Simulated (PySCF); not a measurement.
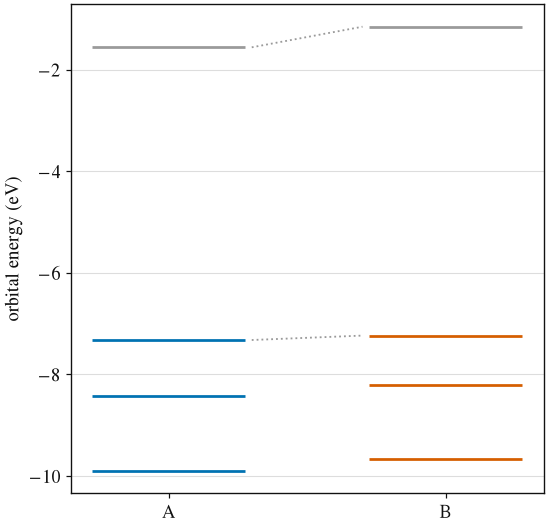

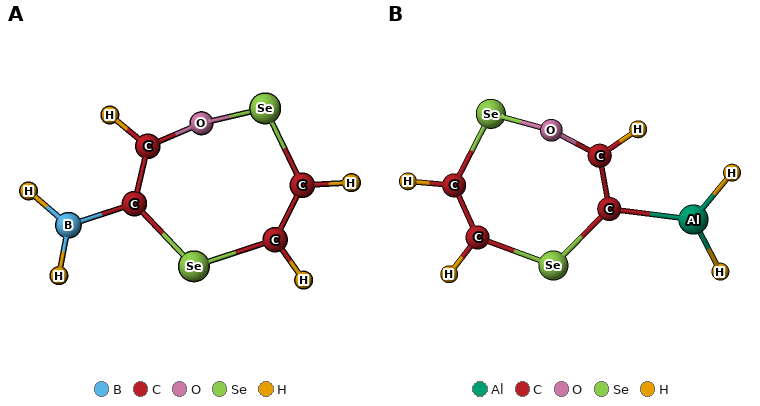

Related molecules: A is C₄H₅BOSe₂, SMILES Bc1co[se]cc[se]1; B is C₄H₅AlOSe₂, SMILES [AlH2][c]1co[se]cc[se]1, singlet. Frontier orbital energies, CAM-B3LYP/def2-SVPD with PySCF, at a GFN2-xTB geometry (no frequency check); drawn are at most three filled levels and, in grey, the LUMO with any level within 0.03 eV of it; dotted lines join the HOMOs and the LUMOs.

What does the change do to the frontier levels?

Answer. From A to B the HOMO rises by 0.09 eV and the LUMO rises by 0.41 eV, so the separation goes from 5.76 to 6.08 eV.

Limits of at least one run: spin-orbit coupling is left out, and with Se it can shift these levels and split any degenerate set; the tight-binding geometry is rougher than a DFT one and adds to the error.

Cost: of two timed runs behind this (TDDFT CAM-B3LYP/def2-SVPD; inputs of 13 atoms), the shorter took 99 s of wall time and the longer 1.7 min, on one thread of Arm Neoverse V1. The hosts were shared with other jobs, which can slow a run.
